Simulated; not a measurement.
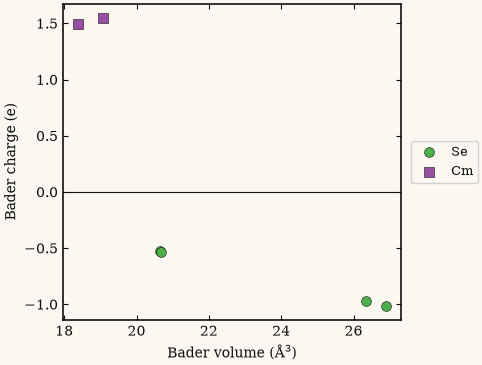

Bader charges of the atoms (positive: electrons lost), against the volumes of their basins.

The material is CmSe$_{2}$, space group P1, 6 atoms in the cell, a distorted cell.

Level of theory: DFT with PBE, PAW plane waves, spin-polarised, 5×5×3 k mesh, 420 eV cutoff, Fermi-Dirac smearing of 0.1 eV.

**What are the charges by element?**

The Bader charges are Cm from +1.50 to +1.55 e and Se from −1.01 to −0.52 e. Electrons move from Cm to Se, 3.0 e a cell.

**Are all Se atoms alike?**

The charges of the Se atoms differ by up to 0.49 e, so they sit on unlike sites.

**Which atoms take the most room?**

Se has the largest basins, 23.6 Å³ on average, and Cm the smallest, 18.7 Å³.

This magnetic state lies 5 meV an atom above the lowest one found. The atoms aren't at rest in this cell (largest force 2.7 eV/Å), so the relaxed material can differ. The cell is at 11 GPa in this functional. Spin-orbit coupling is left out, which matters for Cm.

Cost: the run behind this (6 atoms in its input) took 2.8 min of wall time on one thread (processor not recorded). The program was a development build.
